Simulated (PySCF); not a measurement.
# C6H7BF2 (SMILES C/C=C/CC#CB(F)F): what the fields show

```tsv
atom	x (Å)	y (Å)	z (Å)
C	-3.0407	0.4374	0.5632
C	-1.8073	0.3311	-0.2681
C	-0.7767	-0.4460	0.0148
C	0.4577	-0.5506	-0.8373
C	1.6432	-0.3026	-0.0511
C	2.6097	-0.0987	0.6436
B	3.8196	0.1616	1.5035
F	5.0491	0.1994	1.0230
F	3.7373	0.3710	2.8047
H	-2.9669	-0.1789	1.4556
H	-3.9114	0.1218	-0.0118
H	-3.2020	1.4726	0.8622
H	-1.7954	0.9423	-1.1624
H	-0.7750	-1.0570	0.9073
H	0.4170	0.1645	-1.6634
H	0.5339	-1.5589	-1.2604
```

Geometry: GFN2-xTB.

Theory: PBE0/pcSseg-1, SCF density, gas phase, non-relativistic in PySCF 2.14.0.

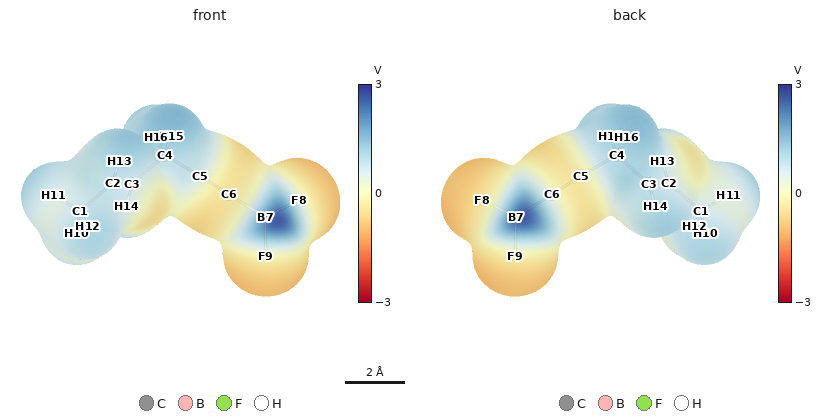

Figure 1. The electrostatic potential painted on the density surface at 0.004 e/bohr³, seen from the front and from behind; red is negative and blue positive.

> Where is the surface potential most negative and most positive?

The most negative region (about −0.9 V, or −21 kcal/mol for a unit charge) lies over F8 and F9, the most positive (about +2.6 V, or +60 kcal/mol for a unit charge) over B7.

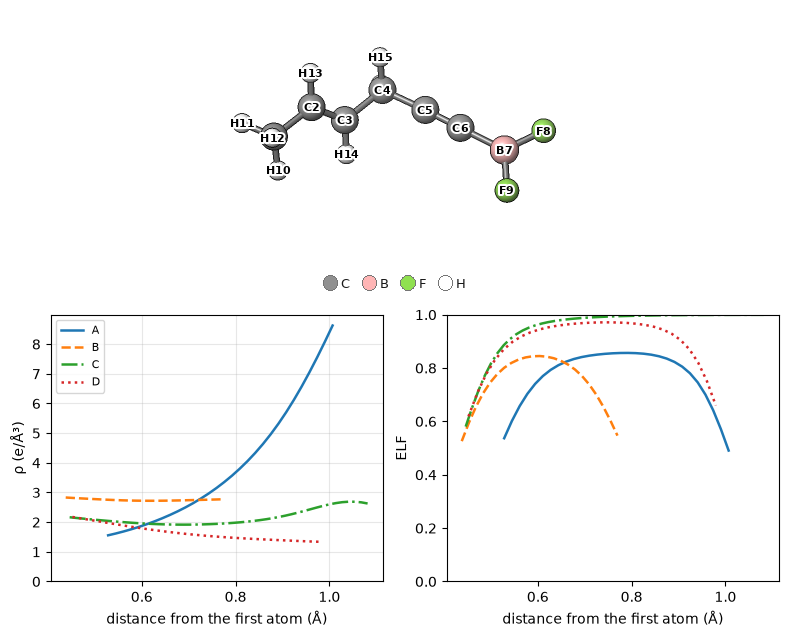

Figure 2. Total electron density and electron localisation function along straight lines between neighbouring atoms. The curves leave out the atomic cores. The structure is drawn too.

> Which curve belongs to which contact (B–F, C–B, C–C and C–H)? The first atom named is at distance zero.

Curve A: B–F (1.32 Å): ρ is about 2.2 e/Å³ halfway; the ELF peaks at about 0.85 between the atoms; a polar covalent bond. Curve B: C–C (1.21 Å): the density is about 2.7 e/Å³ at the midpoint; the ELF peaks at about 0.85 between the atoms: a multiple bond. Curve C: C–H (1.08 Å): ρ is about 2 e/Å³ halfway; the ELF climbs to about 1 towards the hydrogen, as it does in any bond to H (an ordinary covalent bond to hydrogen). Curve D: C–B (1.51 Å): ρ is about 1.5 e/Å³ halfway; the ELF peaks at about 1 between the atoms: localised, covalent bonding.

The PBE0/pcSseg-1 NMR shielding run behind this (16 atoms in its input) took 38 s of wall time on one thread of Arm Neoverse V1, with a peak memory of 0.82 GiB. The host was shared with other jobs, which can slow a run.
